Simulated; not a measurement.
# YbB2 (AlB2 type): the equilibrium volume, part 2 of 2

At what volume is YbB2 (AlB2 type) free of pressure? The start comes from a prototype table, not from a measured structure.

DFT PBEsol, scalar-relativistic, plane waves, PAW. The steps go on from the part before.

## (3) Full relaxation once more, on the mesh of the new cell

Contents of input.yaml:

```yaml
crystal:
  lattice:
    - [3.2012852445, 1.0e-10, 0.0]
    - [-1.6006426223, 2.7723943465, 0.0]
    - [0.0, 0.0, 3.7880546009]
  atoms:
    - { symbol: Yb, position: [0.0, 0.0, 0.0] }
    - { symbol: B, position: [0.3333333333, 0.6666666667, 0.5] }
    - { symbol: B, position: [0.6666666667, 0.3333333333, 0.5] }
basis:
  ecutwfc: 420
  ecutrho_ratio: 4
kpoints:
  mp_grid: { grid: [12, 12, 10] }
hamiltonian:
  xc: pbesol
scf:
  occupations: { method: gaussian, width: 0.05 }
output:
  forces: true
  stress: true
  eigenvalues: true
relax:
  f_tol: 0.01
  max_steps: 30
  cell: { stress_tol: 0.04 }
```

The run is started by

```sh
$ dft run input.yaml --threads 4 --pin off --max-ram 8192MiB --backend cpu --events-out ev --progress --plain --runs-dir out
```

Log:

```text
Warning: RAYON_NUM_THREADS=4 ignored (pool sized by the plan → 4); use --threads N
Engine: dft, x86_64-unknown-linux-gnu
Pseudopotentials: kind: paw
Pseudopotential: Yb, paw, valence charge 24, recommended cutoff 420 eV (normal), Yb.paw
Pseudopotential: B, paw, valence charge 3, recommended cutoff 420 eV (normal), B.paw
Functional definition: PBEsol
  exchange = pbesol_x
  correlation = pbesol_c
Crystal: 3 atoms, lattice volume = 33.620 Å³
Basis set: ecut = 420 eV, 661 PW (Γ), exchange–correlation on 48×48×54 points (8 copies of the dense FFT grid, shifted against one another)
Bands: 19, of which v1, the nominal top of the filled ones, is band 15 counted from 1 (14 counted from 0)
Symmetry: 24 space group operations
Space group: P6/mmm (ITA 191), of the structure as read, at distance tolerance 3.2e-5 Å
k-points: 114 of 1440
Non-local potential: Yb, projectors of the file, l = 0: 3, l = 1: 2, l = 2: 2, l = 3: 3
Non-local potential: B, projectors of the file, l = 0: 2, l = 1: 2, l = 2: 1
PAW form: soft (Blöchl's): semilocal exchange-correlation on the pseudo side does not see the compensation charge
PAW frozen core: Yb, regenerated for the run's functional, and the local potential with it (the file was generated under x = pbe(κ = 0.804, μ = 0.2195149727645171), c = pbe(β = 0.06672455060314922))
PAW frozen core: B, regenerated for the run's functional, and the local potential with it (the file was generated under x = pbe(κ = 0.804, μ = 0.2195149727645171), c = pbe(β = 0.06672455060314922))
PAW one-centre angular grid: Yb, 590 points (default); XC on 64 Gauss nodes
PAW one-centre angular grid: B, 110 points (default); XC on 64 Gauss nodes
Initial density: superposition of atomic densities (neutral atoms: chi_scale 0, normalization atom), corrected by the library's trained network
Initial wavefunctions: pseudopotential atomic-orbital guess
Functional: x = pbesol(κ = 0.804, μ = 0.12345679012345678), c = pbesol(β = 0.046)
SCF iter   1: F=—  HF=-13983.250803 eV  |F-HF|=—  |Δ(HF+E_count)|=         —  Δρ=1.06e-2  dr2=5.12e-2  ethr=1.77e-3  ⟨swp⟩=5.7  Hψ=11049  notcnv=0
preconditioner: auto → none  [metal: Δε(μ)=0.005 eV  Ē_g=11.052 eV  σ=0.050 eV  W_gap=0.06  n_scr=8 (ndim 8)  ℏωp=33.9 eV  f_vac=0.000  D(μ)=3.55/eV (n_scr^D=52)  sad-step TF]
SCF iter   2: F=—  HF=-13983.246917 eV  |F-HF|=—  |Δ(HF+E_count)|=   3.89e-3  Δρ=1.30e-2  dr2=6.52e-2  ethr=1.71e-4  ⟨swp⟩=2.0  Hψ=4418  notcnv=0  defer=2
SCF iter   3: F=—  HF=-13983.241522 eV  |F-HF|=—  |Δ(HF+E_count)|=   5.39e-3  Δρ=7.08e-3  dr2=1.76e-2  ethr=1.71e-4  ⟨swp⟩=1.3  Hψ=2199  notcnv=0  defer=2
SCF iter   4: F=—  HF=-13983.240033 eV  |F-HF|=—  |Δ(HF+E_count)|=   1.49e-3  Δρ=6.30e-4  dr2=1.59e-4  ethr=5.86e-5  ⟨swp⟩=2.1  Hψ=3252  notcnv=0  defer=2
SCF iter   5: F=—  HF=-13983.240045 eV  |F-HF|=—  |Δ(HF+E_count)|=   1.16e-5  Δρ=2.57e-4  dr2=1.77e-5  ethr=5.31e-7  ⟨swp⟩=2.4  Hψ=3448  notcnv=0  defer=2
SCF iter   6: F=—  HF=-13983.240041 eV  |F-HF|=—  |Δ(HF+E_count)|=   4.39e-6  Δρ=5.28e-5  dr2=1.80e-6  ethr=5.89e-8  ⟨swp⟩=1.7  Hψ=2547  notcnv=0  defer=2
SCF iter   7: F=—  HF=-13983.240040 eV  |F-HF|=—  |Δ(HF+E_count)|=   3.00e-7  Δρ=2.93e-5  dr2=2.64e-7  ethr=6.00e-9  ⟨swp⟩=2.0  Hψ=3651  notcnv=0  defer=2
SCF iter   8: F=-13983.240040 eV  HF=-13983.240040 eV  |F-HF|=3.76e-9  |Δ(HF+E_count)|=   1.29e-7  Δρ=3.26e-6  dr2=3.48e-9  ethr=3.33e-10  ⟨swp⟩=7.0  Hψ=11748  notcnv=0
SCF 1 converged in 8 iterations: F = -13983.240040 eV  dr2 = 3.48e-9
relax step   1: F+E_penalty+E_count = -13983.24004010 eV  Δ(F+E_penalty+E_count) = +0.000e0 eV  max|allowed force component| = 8.635e-17 eV/Å  Δτ_max = 0.0000 Å  P = -0.013 GPa  Ω = 33.620 Å³  (8 SCF iters, dr2 threshold 1.00e-7 eV, accepted)
Initial density: handed on by an earlier stage of this run
Initial wavefunctions: pseudopotential atomic-orbital guess (no wavefunctions were taken with the density)
iter 1 solved again at ethr=1.45e-8 eV; its pass at ethr=3.10e-3 eV (dr2=4.35e-6 eV) is discarded
SCF iter   1: F=—  HF=-13983.240041 eV  |F-HF|=—  |Δ(HF+E_count)|=         —  Δρ=3.67e-6  dr2=3.85e-9  ethr=1.45e-8  ⟨swp⟩=5.1  Hψ=20218  notcnv=0
preconditioner: auto → none  [metal: Δε(μ)=0.003 eV  Ē_g=11.022 eV  σ=0.050 eV  W_gap=0.04  n_scr=8 (ndim 8)  ℏωp=33.9 eV  f_vac=0.000  D(μ)=3.52/eV (n_scr^D=52)]
SCF iter   2: F=—  HF=-13983.240040 eV  |F-HF|=—  |Δ(HF+E_count)|=   1.05e-6  Δρ=2.23e-6  dr2=1.31e-9  ethr=1.28e-11  ⟨swp⟩=3.2  Hψ=5122  notcnv=0
SCF iter   3: F=—  HF=-13983.240040 eV  |F-HF|=—  |Δ(HF+E_count)|=  1.47e-10  Δρ=8.09e-7  dr2=2.38e-10  ethr=4.37e-12  ⟨swp⟩=1.8  Hψ=3176  notcnv=0
iter 4 did not close the SCF: its close was put off for the readings that it lacked (scf_convergence_deferred on its scf_iter line)
SCF iter   4: F=-13983.240040 eV  HF=-13983.240040 eV  |F-HF|=1.09e-11  |Δ(HF+E_count)|=  3.27e-11  Δρ=1.11e-7  dr2=1.67e-12  ethr=1.00e-12  ⟨swp⟩=1.2  Hψ=2261  notcnv=0
iter 5 did not close the SCF: its close was put off for the readings that it lacked (scf_convergence_deferred on its scf_iter line)
SCF iter   5: F=-13983.240040 eV  HF=-13983.240040 eV  |F-HF|=0.00e0  |Δ(HF+E_count)|=    0.00e0  Δρ=2.78e-8  dr2=1.47e-13  ethr=1.00e-12  ⟨swp⟩=1.0  Hψ=2167  notcnv=0
iter 6 did not close the SCF: its close was put off for the readings that it lacked (scf_convergence_deferred on its scf_iter line)
SCF iter   6: F=-13983.240040 eV  HF=-13983.240040 eV  |F-HF|=1.82e-12  |Δ(HF+E_count)|=    0.00e0  Δρ=1.21e-8  dr2=2.38e-14  ethr=1.00e-12  ⟨swp⟩=1.0  Hψ=2166  notcnv=0
iter 7 did not close the SCF: its close was put off for the readings that it lacked (scf_convergence_deferred on its scf_iter line)
SCF iter   7: F=-13983.240040 eV  HF=-13983.240040 eV  |F-HF|=1.82e-12  |Δ(HF+E_count)|=  3.64e-12  Δρ=3.38e-9  dr2=1.49e-15  ethr=1.00e-12  ⟨swp⟩=1.0  Hψ=2174  notcnv=0
SCF iter   8: F=-13983.240040 eV  HF=-13983.240040 eV  |F-HF|=0.00e0  |Δ(HF+E_count)|=  7.28e-12  Δρ=1.25e-9  dr2=2.88e-16  ethr=1.00e-12  ⟨swp⟩=4.5  Hψ=9696  notcnv=0
SCF 2 converged in 8 iterations: F = -13983.240040 eV  dr2 = 2.88e-16
relax step   2: F+E_penalty+E_count = -13983.24004011 eV  Δ(F+E_penalty+E_count) = -2.836e-9 eV  max|allowed force component| = 1.480e-16 eV/Å  Δτ_max = 0.0000 Å  P = -0.013 GPa  Ω = 33.620 Å³  stress off target by 3.02e-2 GPa  SCF on the basis re-selected at this cell (its energy is not comparable with the rows above)  (8 SCF iters)
basis re-selected at this cell: Δ(F+E_penalty+E_count) = -2.836e-9 eV, ΔP = -0.000 GPa vs the last step (what re-selecting the basis moved, of the pressure what is left beyond the Pulay correction that the steps carried, after the strain that the cell walked since its last selection, with what the two solves' SCF thresholds leave and, on support functions, any second-order correction that the steps lacked; it is no measure of the basis error at this ecutwfc). This SCF's stress stands 3.02e-2 GPa from its target on what of the cell is left free (relax.cell.stress_tol is 4.00e-2 GPa) and its largest allowed force component is 1.48e-16 eV/Å (relax.f_tol is 1.00e-2 eV/Å): within both
SCF converged after 8 iterations
Free energy (F): -13983.240040 eV
Harris-Foulkes:  -13983.240040 eV  (|F-HF|=0.00e0)
Internal energy: -13983.235635 eV  (E = F + TS)
E sigma→0 (E₀):  -13983.237838 eV
Entropy (-TS):   -0.004405 eV (-1.468 meV/atom)
Fermi energy:    15.146010 eV
--- Per-component energies (eV) ---
  E_band       = 173.634338
  E_kinetic    = 468.008648
  E_local      = -5636.315996  (includes V_loc(G=0)·N_el)
  E_nonlocal   = 547.877845
  E_hartree    = 2475.363425
  E_xc         = -233.775796
  E_vxc        = -289.214252  (∫ρ·V_xc dr)
  E_paw        = -7372.382170  (= ΣΔE_a)
  E_vpaw       = 132.551248  (= ΣTr[D̂ρ^β])
  E_aug_tail   = -0.000003  (compensation charges beyond the density's cutoff)
  E_ewald      = -4233.170203
  E_core_change = 1.158616  (= ΣΔE_core)
  E_smearing   = -0.004405  (= −TS)
  E_closure    = -0.000000  (closes the sum)
  Σ components = -13983.240040   (vs F -13983.240040, Δ=0.00e0)
--- Forces (eV/Å), atoms counted from 1 ---
  atom   1  Yb     0.00000000    -0.00000000     0.00000000
  atom   2  B     -0.00000000    -0.00000000     0.00000000
  atom   3  B      0.00000000     0.00000000    -0.00000000
  max |Σ_I F_I| component: 6.31e-30 eV/Å
--- Stress (GPa, compression-positive) ---
       -0.003797       0.000000       0.000000
       -0.000000      -0.003797       0.000000
        0.000000       0.000000      -0.030233
  P = ⅓ Tr σ = -0.0126 GPa (-0.126 kbar)
--- Band table (eV; the first three rows and the last of 114) ---
  k-point 0: bands = ["-35.6704", "-7.9071", "-7.4641", "-7.4641", "3.9550", "13.5582", "14.4305", "14.6750", "14.6793", "14.6793", "14.7547", "14.7547", "14.7669", "14.7669", "14.8191", "15.2401", "21.7666", "21.7666", "21.9096"]
  k-point 1: bands = ["-35.6699", "-7.9364", "-7.4625", "-7.4625", "4.0960", "12.8987", "14.4303", "14.5408", "14.5408", "14.7063", "14.7614", "14.7614", "14.8191", "14.9768", "14.9768", "15.8444", "21.0960", "21.0960", "21.5187"]
  k-point 2: bands = ["-35.6686", "-8.0120", "-7.4585", "-7.4585", "4.4936", "11.8008", "14.4241", "14.4241", "14.4300", "14.7108", "14.7801", "14.7801", "14.8191", "15.2999", "15.2999", "16.8859", "20.0983", "20.0983", "20.8976"]
  k-point 113: bands = ["-35.5780", "-8.1861", "-8.1861", "-7.8693", "8.2686", "8.2686", "11.7131", "14.5738", "14.5859", "14.5859", "14.7504", "14.7551", "14.7551", "14.7693", "14.7693", "14.8472", "21.7509", "23.9773", "24.3366"]
--- Relaxed structure (1 steps of the walk, 1 accepted, 1 SCFs on fresh bases) ---
  F+E_penalty+E_count = -13983.24004011 eV   max|allowed force component| = 1.480e-16 eV/Å   (the final SCF, on the basis selected at the relaxed cell)
  cell:  # Å, volume = 33.6198 Å³
    - [3.2012852445304394, 7.886743588678702e-11, 0.0]
    - [-1.600642622333521, 2.772394346484205, 0.0]
    - [0.0, 0.0, 3.7880546009]
  atoms:
    - { symbol: Yb, position: [0.0, 0.0, 0.0] }
    - { symbol: B, position: [0.3333333333333333, 0.6666666666666665, 0.5] }
    - { symbol: B, position: [0.6666666666666665, 0.33333333333333326, 0.5] }
```

It took 1.3 s on 4 threads of AMD EPYC 9R45 (Zen 5), shared host; peak memory 0.45 GiB.

How the relaxation went:

```
step  energy from step 1 (meV/atom)  largest force component (eV/Å)  pressure (GPa)  volume (Å³/atom)
   1                            0.0                           0.000           -0.01            11.207
   2                            0.0                           0.000           -0.01            11.207
```

Step 1 is the start. Step 2 repeats the geometry before it on a plane-wave basis chosen anew for the final cell, which leaves the energy as it was.

In short: volume 11.207 Å³/atom, pressure -0.01 GPa, no gap.

## (4) The cell, before and after

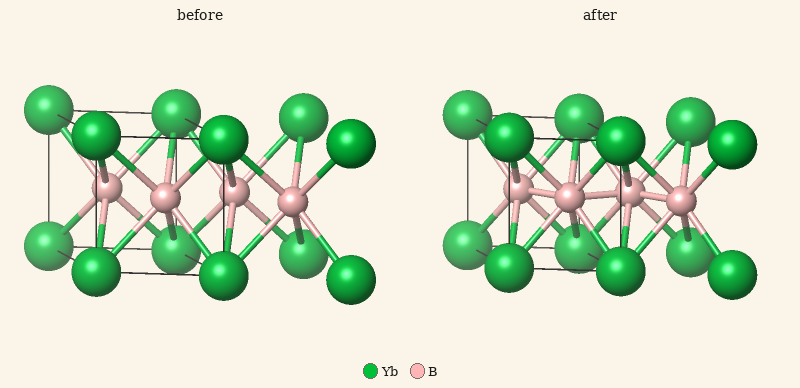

The structure before (left) and after (right), at one scale.

The cell before and after:

| cell as typed | before | after | change |
| --- | --- | --- | --- |
| a (Å) | 3.654 | 3.201 | -12.4 % |
| b (Å) | 3.654 | 3.201 | -12.4 % |
| c (Å) | 3.957 | 3.788 | -4.3 % |
| volume (Å³/atom) | 15.251 | 11.207 | -26.5 % |
| shortest distance (Å) | 2.110 | 1.848 | -12.4 % |
| space group | P6/mmm | P6/mmm | same |

## (5) Results

The summary covers parts 1 to 2. Changes of volume or cell count from the first structure of part 1.

| quantity | value |
| --- | --- |
| volume | 11.207 Å³/atom |
| pressure | -0.01 GPa |
| conventional cell | a = 3.201 Å, b = 3.201 Å, c = 3.788 Å, α = 90.00°, β = 90.00°, γ = 120.00° |
| gap on the mesh | none (metal) |

In words: From the first run shown, the volume went from 15.25 to 11.21 Å³/atom (-26.5 %) in 2 runs, where the pressure is zero within 0.01 GPa. Spin polarisation wasn't allowed in this run. No U acts on the 4f shell, so its levels can lie too near the Fermi level. Spin–orbit coupling is left out, though the cell holds Yb; it splits the 4f levels.
